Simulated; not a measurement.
C

The calculation's input:

```
crystal:
  lattice:
    - [7.383, 0.0, 0.0]
    - [3.6915, 6.3938655561, 0.0]
    - [0.0, 0.0, 6.708]
  atoms:
    - { symbol: C, position: [0.0, 0.0, 0.25] }
    - { symbol: C, position: [0.0, 0.3333333333, 0.25] }
    - { symbol: C, position: [0.0, 0.6666666667, 0.25] }
    - { symbol: C, position: [0.3333333333, 0.0, 0.25] }
    - { symbol: C, position: [0.3333333333, 0.3333333333, 0.25] }
    - { symbol: C, position: [0.3333333333, 0.6666666667, 0.25] }
    - { symbol: C, position: [0.6666666667, 0.0, 0.25] }
    - { symbol: C, position: [0.6666666667, 0.3333333333, 0.25] }
    - { symbol: C, position: [0.6666666667, 0.6666666667, 0.25] }
    - { symbol: C, position: [0.1111111111, 0.1111111111, 0.25] }
    - { symbol: C, position: [0.1111111111, 0.4444444444, 0.25] }
    - { symbol: C, position: [0.1111111111, 0.7777777778, 0.25] }
    - { symbol: C, position: [0.4444444444, 0.1111111111, 0.25] }
    - { symbol: C, position: [0.4444444444, 0.4444444444, 0.25] }
    - { symbol: C, position: [0.4444444444, 0.7777777778, 0.25] }
    - { symbol: C, position: [0.7777777778, 0.1111111111, 0.25] }
    - { symbol: C, position: [0.7777777778, 0.4444444444, 0.25] }
    - { symbol: C, position: [0.7777777778, 0.7777777778, 0.25] }
    - { symbol: C, position: [0.0, 0.0, 0.75] }
    - { symbol: C, position: [0.0, 0.3333333333, 0.75] }
    - { symbol: C, position: [0.0, 0.6666666667, 0.75] }
    - { symbol: C, position: [0.3333333333, 0.0, 0.75] }
    - { symbol: C, position: [0.3333333333, 0.3333333333, 0.75] }
    - { symbol: C, position: [0.3333333333, 0.6666666667, 0.75] }
    - { symbol: C, position: [0.6666666667, 0.0, 0.75] }
    - { symbol: C, position: [0.6666666667, 0.3333333333, 0.75] }
    - { symbol: C, position: [0.6666666667, 0.6666666667, 0.75] }
    - { symbol: C, position: [0.2222222222, 0.2222222222, 0.75] }
    - { symbol: C, position: [0.2222222222, 0.5555555556, 0.75] }
    - { symbol: C, position: [0.2222222222, 0.8888888889, 0.75] }
    - { symbol: C, position: [0.5555555556, 0.2222222222, 0.75] }
    - { symbol: C, position: [0.5555555556, 0.5555555556, 0.75] }
    - { symbol: C, position: [0.5555555556, 0.8888888889, 0.75] }
    - { symbol: C, position: [0.8888888889, 0.2222222222, 0.75] }
    - { symbol: C, position: [0.8888888889, 0.5555555556, 0.75] }
    - { symbol: C, position: [0.8888888889, 0.8888888889, 0.75] }
scf:
  occupations: { method: gaussian, width: 0.05 }
output:
  forces: true
  stress: true
  core_levels: { shells: { C: "1s" }, counted_from: fermi_level }
  write_density: true
  write_potential: true
  elf: true
  volumetric_format: npy
hamiltonian:
  xc: lda
kpoints:
  mp_grid: { grid: [12, 12, 4] }
```

Run with:

```sh
dft run input.yaml --threads 8 --pin off --max-ram 20480MiB --backend cpu --events-out ev --progress --plain --runs-dir out
```

Space group P6₃/mmc; a generated structure, not necessarily the stable one; computed pressure about −6 GPa in this cell.

Method: DFT LDA, scalar-relativistic, plane waves, PAW.

The density is the valence pseudo-density of a PAW calculation; it isn't the true density close to the nuclei.

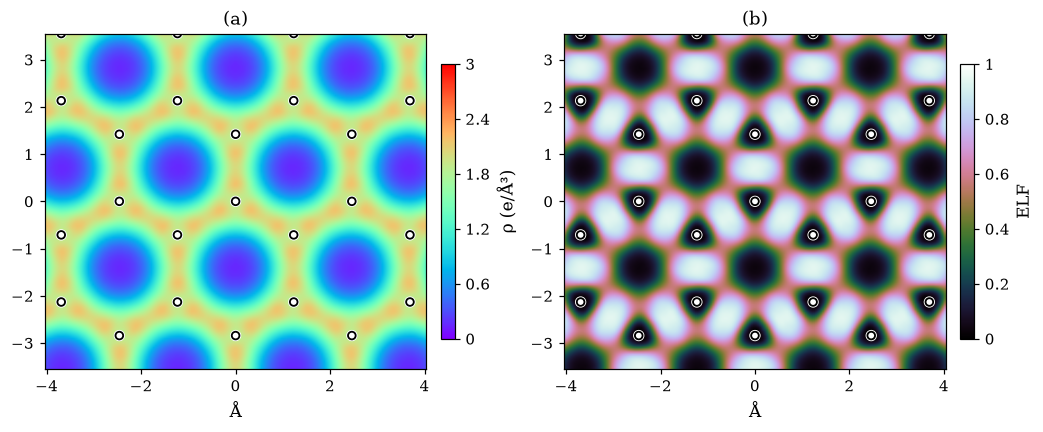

Figure 1. (a) valence pseudo-density; (b) electron localisation function on the (001) plane of the calculation cell. Circles mark the nuclei in the plane (C).

Read the bonding off the picture.

- The plane passes through C nuclei.
- C–C (1.42 Å): ρ is about 2 e/Å³ halfway; the ELF peaks at about 0.95 between the atoms.
- Between the atoms the lowest density in this plane is 0.16 e/Å³.

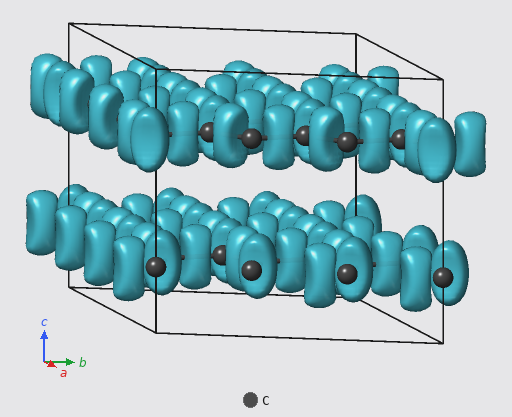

Figure 2. Isosurface of the ELF at 0.7 (cyan), seen slightly off an axis. Core shells and regions of very low density are left out. Sticks mark near contacts.

Identify the bonds, lone pairs and shells in this picture.

The ELF exceeds this value in 54 regions between bonded C–C atoms, counted in one cell of 36 atoms. Any copies at cell faces, edges or corners count once.

Metal or insulator at this level of theory?

It is metallic or semimetallic at this level of theory: no gap opens.

Time and hardware: the LDA single point behind this (36 atoms in its input) needed 25 s of wall time on 8 threads of AMD EPYC 9R45 (Zen 5), with a peak memory of 2.6 GiB. The host was shared, and the program was a development build.
